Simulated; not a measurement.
# States layer by layer in Al₂O₃ (0001), 6 units

The density of states of Al₂O₃ (0001), 6 units, projected onto the atoms of each layer (PBE, 6 × 6 k-points in the plane). Symbols along the top name the layers, the dashed line is the valence edge. The brightest or darkest 1 % of values share one colour.

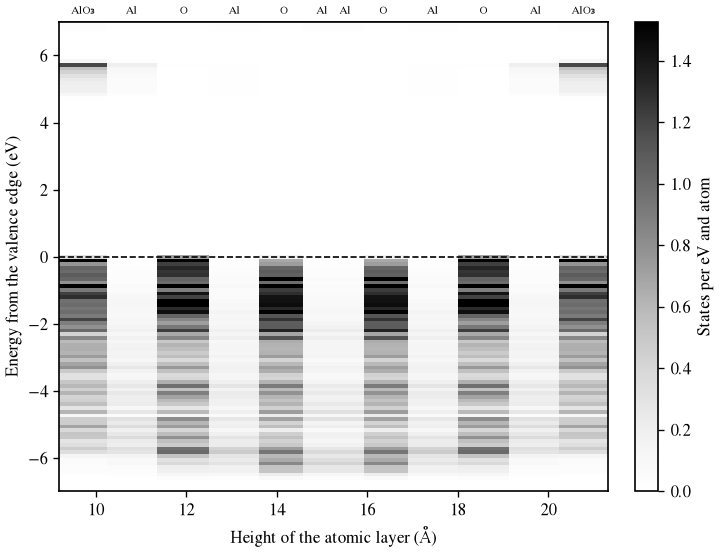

On this mesh of k-points the gap is 4.66 eV, and no layer has states in it. In the top 1 eV of the valence band the O layers at 11.9 and 18.6 Å have the most states per atom (1.27 per eV), in the lowest 1 eV of the conduction band the AlO₃ layers at 9.7 and 20.8 Å (0.23).

Values given without a source come from calculations.

The run (relaxation of atoms and DOS, PBE, Al2O3, 30 atoms, k-mesh 6×6×1, cutoff 420 eV) took 2.4 min on 4 threads of Arm Neoverse V2, shared host.
